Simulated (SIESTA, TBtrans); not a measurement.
## Transport through two Fe(100) faces with their outer planes 2.6 Å apart, first of a series

How does the conductance change along a series of junctions, the first being two Fe(100) faces with their outer planes 2.6 Å apart? The current runs along the third cell vector; the first and last atoms are layers of the leads.

Method: PBE, numerical atomic orbitals (DZP), PseudoDojo norm-conserving files converted to PSML; Green functions with half-infinite leads, in the first sound run; inputs show where later runs differ, in SIESTA 5.4.2 and TBtrans 5.4.2.

**1. Starting point**

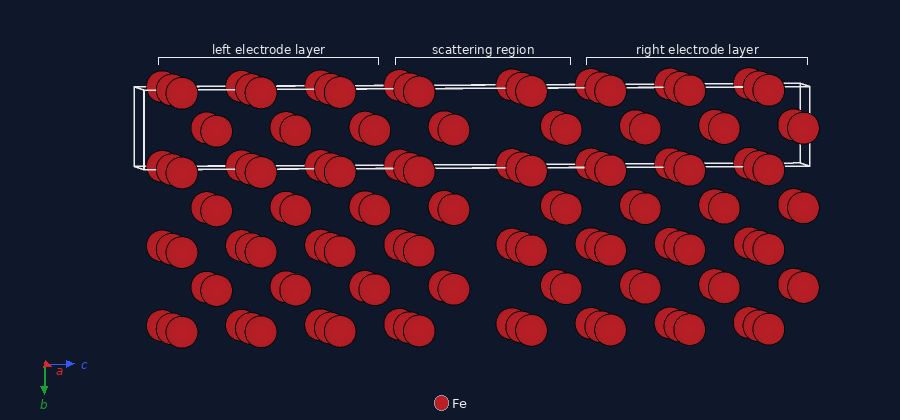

The starting structure, seen from the side, with the c axis across the page (iron red). 2×3×1 cells are drawn. Some periodic images of atoms are drawn too.

The cell holds 16 atoms: 16 Fe. Its edges and angles: a = 2.830 Å, b = 2.830 Å, c = 23.825 Å, α = 90.0°, β = 90.0°, γ = 90.0°. Regions: left electrode layer, 6 atoms (6 Fe); scattering region, 4 atoms (4 Fe); right electrode layer, 6 atoms (6 Fe). The structure's axis is c.

As a file:

```xyz
16
Lattice="2.8300 0.0000 0.0000 0.0000 2.8300 0.0000 0.0000 0.0000 23.8250" Properties=species:S:1:pos:R:3 pbc="T T T"
Fe    0.0000    0.0000    0.7075
Fe    1.4150    1.4150    2.1225
Fe    0.0000    0.0000    3.5375
Fe    1.4150    1.4150    4.9525
Fe    0.0000    0.0000    6.3675
Fe    1.4150    1.4150    7.7825
Fe    0.0000    0.0000    9.1975
Fe    1.4150    1.4150   10.6125
Fe    0.0000    0.0000   13.2125
Fe    1.4150    1.4150   14.6275
Fe    0.0000    0.0000   16.0425
Fe    1.4150    1.4150   17.4575
Fe    0.0000    0.0000   18.8725
Fe    1.4150    1.4150   20.2875
Fe    0.0000    0.0000   21.7025
Fe    1.4150    1.4150   23.1175
```

**2. The electrode**

The half-infinite leads enter through self-energies, which come from the Hamiltonian of one bulk principal layer. This run also gives the lead's Fermi level, to which the junction is matched.

ELEC.fdf reads:

```
SystemLabel ELEC
NumberOfAtoms 6
NumberOfSpecies 1
%block ChemicalSpeciesLabel
  1 26 Fe
%endblock ChemicalSpeciesLabel
LatticeConstant 1.0 Ang
%block LatticeVectors
  2.830000 0.000000 0.000000
  0.000000 2.830000 0.000000
  0.000000 0.000000 8.490000
%endblock LatticeVectors
AtomicCoordinatesFormat Ang
%block AtomicCoordinatesAndAtomicSpecies
  0.000000 0.000000 0.707500 1
  1.415000 1.415000 2.122500 1
  0.000000 0.000000 3.537500 1
  1.415000 1.415000 4.952500 1
  0.000000 0.000000 6.367500 1
  1.415000 1.415000 7.782500 1
%endblock AtomicCoordinatesAndAtomicSpecies
%block DM.InitSpin
  1 2.50
  2 2.50
  3 2.50
  4 2.50
  5 2.50
  6 2.50
%endblock DM.InitSpin
XC.Functional GGA
XC.Authors PBE
PAO.BasisSize DZP
PAO.EnergyShift 0.01 Ry
PAO.SplitNorm 0.15
Mesh.Cutoff 300 Ry
ElectronicTemperature 300 K
Spin polarized
MaxSCFIterations 200
SCF.MustConverge true
SCF.DM.Tolerance 0.0001
SCF.H.Tolerance 0.001 eV
SCF.Mixer.Method Pulay
SCF.Mixer.Weight 0.05
SCF.Mixer.History 10
WriteMullikenPop 1
%block kgrid.MonkhorstPack
  10 0 0 0.0
  0 10 0 0.0
  0 0 12 0.0
%endblock kgrid.MonkhorstPack
Diag.ParallelOverK true
TS.HS.Save true
TS.DE.Save true
```

The run is started by

```bash
$ OMP_NUM_THREADS=1 mpirun -n 4 siesta ELEC.fdf > s0.lead.out
```

The program printed:

```text
[set-up: chosen lines alone; mixer, timer, moment and ruler lines and repeats of a warning are left out throughout]
                           *  WELCOME TO SIESTA  *
reinit: Reading from file ELEC.fdf
reinit: System Label: ELEC
Semicore shell(s) with  8 electrons included in the valence for Fe
%block PAO.Basis                 # Define Basis set
# WARNING: This information might be incomplete!
Fe                    5                    # Species label, number of l-shells
 n=3   0   1                         # n, l, Nzeta
   2.379
   1.000
 n=4   0   2                         # n, l, Nzeta
   6.575      4.796
   1.000      1.000
 n=3   1   1                         # n, l, Nzeta
   2.635
   1.000
 n=4   1   1                         # n, l, Nzeta
   6.575
   1.000
 n=3   2   2                         # n, l, Nzeta
   4.098      2.575
   1.000      1.000
%endblock PAO.Basis
siesta: System type = bulk
initatomlists: Number of atoms, orbitals, and projectors:      6   114   108
redata: Spin configuration                          = collinear
redata: Mesh Cutoff                                 =   300.0000 Ry
redata: Max. number of SCF Iter                     =      200
Total number of electrons:    96.000000
siesta: k-grid: Number of k-points = 660
Attempting to read DM from file... Failed...
InitMesh: MESH = 30 x 30 x 90 = 81000
InitMesh: Mesh cutoff (required, used) =   300.000   310.579 Ry
[...]
iscf     Eharris(eV)        E_KS(eV)     FreeEng(eV)     dDmax    Ef(eV) dHmax(eV)
   scf:    1   -20381.368298   -20440.048893   -20440.059981  0.475369 -2.209516 11.373366
   scf:    2   -20449.030951   -20444.652220   -20444.663831  0.043651 -2.574338  9.788418
   scf:    3   -20460.742462   -20457.815957   -20457.829179  0.236741 -4.831752  0.725207
   scf:    4   -20457.658561   -20457.832666   -20457.846517  0.024425 -4.557237  0.845384
   scf:    5   -20458.079377   -20457.949096   -20457.963092  0.040020 -4.646375  0.310153
   scf:    6   -20457.978146   -20457.968394   -20457.982692  0.007377 -4.706254  0.057477
   scf:    7   -20457.971244   -20457.969821   -20457.984120  0.006964 -4.715805  0.030360
   scf:    8   -20457.968798   -20457.969661   -20457.984009  0.001794 -4.732223  0.047880
   scf:    9   -20457.970142   -20457.970005   -20457.984333  0.000822 -4.722857  0.003064
   scf:   10   -20457.969983   -20457.969996   -20457.984327  0.000201 -4.723680  0.007815
   scf:   11   -20457.969997   -20457.969996   -20457.984327  0.000028 -4.723648  0.007785
   scf:   12   -20457.970039   -20457.970021   -20457.984336  0.000209 -4.721644  0.001586
   scf:   13   -20457.970009   -20457.970016   -20457.984332  0.000210 -4.723431  0.004464
   scf:   14   -20457.970027   -20457.970022   -20457.984336  0.000182 -4.722311  0.000345
mix: Pulay -- inversion failed, > SVD [rank/size] 8 / 9
   scf:   15   -20457.970022   -20457.970022   -20457.984336  0.000004 -4.722335  0.000393
SCF Convergence by DM+H criterion
max |DM_out - DM_in|         :     0.0000042104
max |H_out - H_in|      (eV) :     0.0003933639
SCF cycle converged after 15 iterations
[...]
siesta: E_KS(eV) =           -20457.9700
[...]
Max    0.000000    constrained
[...]
siesta: Final energy (eV):
siesta:  Band Struct. =   -3498.849177
siesta:       Kinetic =    9405.911228
siesta:       Hartree =    4999.233897
siesta:         Edftu =       0.000000
siesta:       Eso     =       0.000000
siesta:    Ext. field =       0.000000
siesta:         Exch. =   -2746.903707
siesta:         Corr. =    -157.600974
siesta:     Bulk bias =       0.000000
siesta:   Exch.-corr. =   -2904.504681
siesta:  Ion-electron =  -19987.068516
siesta:       Ion-ion =  -11971.541950
siesta:       Ekinion =       0.000000
siesta: D3 dispersion =       0.000000
siesta:         Total =  -20457.970022
siesta:         Fermi =      -4.722335
[...]
WARNING: BASIS_ENTHALPY and BASIS_HARRIS_ENTHALPY files are deprecated. They will be removed in future releases.
[...]
Mulliken Atomic Populations:
Atom #   charge [q] valence [e]      Sz [e]  Species
     1     0.000000   16.000000    2.231031  Fe
     2    -0.000000   16.000000    2.231031  Fe
     3     0.000000   16.000000    2.231031  Fe
     4    -0.000000   16.000000    2.231031  Fe
     5     0.000000   16.000000    2.231031  Fe
     6    -0.000000   16.000000    2.231031  Fe
-------------------------------------------
 Total    -0.000000               13.386188
[...]
Job completed
Job completed
```

Wall time 40 s (4 MPI ranks of Intel Xeon 6975P-C (Granite Rapids), shared host); peak memory 0.76 GiB.

This step gave:

```yaml
free_energy: -20457.9843 eV
fermi_energy: -4.722 eV
orbitals: 114
largest_coupling_past_the_next_principal_layer: 0 eV
```

SIESTA lists orbital radii in bohr. The longest on the lead's atoms, 6.58 bohr, is 3.48 Å, so two such orbitals overlap up to 6.96 Å; the nearest atoms of layers two apart are 10.11 Å apart. The projectors of the pseudopotentials let the Hamiltonian reach a little farther than the overlap.

The open system couples each principal layer to its neighbours alone. The stored Hamiltonian has no element past the next layer.

(Part 1 of 5 ends here.)

[Logs are printed without paths, hosts, clocks, repeated set-up lines and the standing remarks that a program may print on its own settings, such as how far it seeks lower states.]

[Hosts, paths, dates, database ids (printed as entryN), source tags and the programs' standing remarks are cut or masked in the printed files.]

[The hand estimate by Mott's formula is printed only where it lies within 25 % of the full integral.]
